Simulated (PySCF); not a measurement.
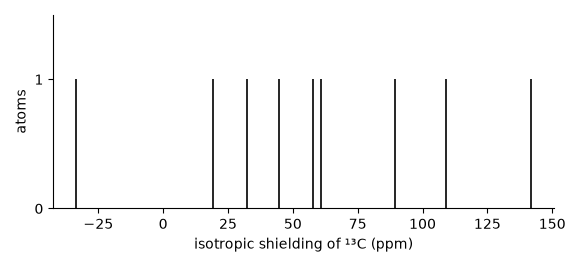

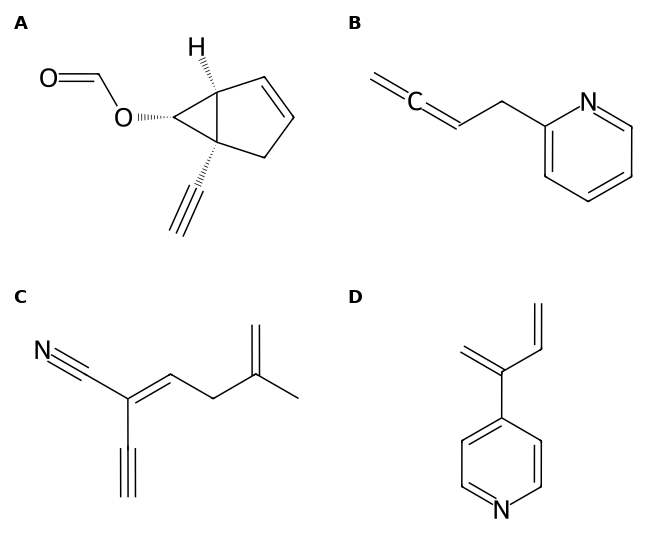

The sticks are computed shieldings of one of the molecules, for one fixed geometry (GFN2-xTB) with near-equal lines merged to their mean. Low shielding means a high chemical shift. Method: GIAO PBE0/pcSseg-1 NMR shielding, non-relativistic, gas phase (PySCF 2.14.0).

**Which molecule gives this pattern?**

B, `C=C=CCc1ccccn1`. Its 9 C atoms give lines at −33.6, 19.3, 32.2, 44.6, 57.7, 60.9, 89.4, 109.1, 141.8 ppm.

Timing: 4 timed runs behind this (PBE0/pcSseg-1 NMR shielding; inputs of 19 atoms) took 36 to 47 s of wall time each, on one thread (processor not recorded).
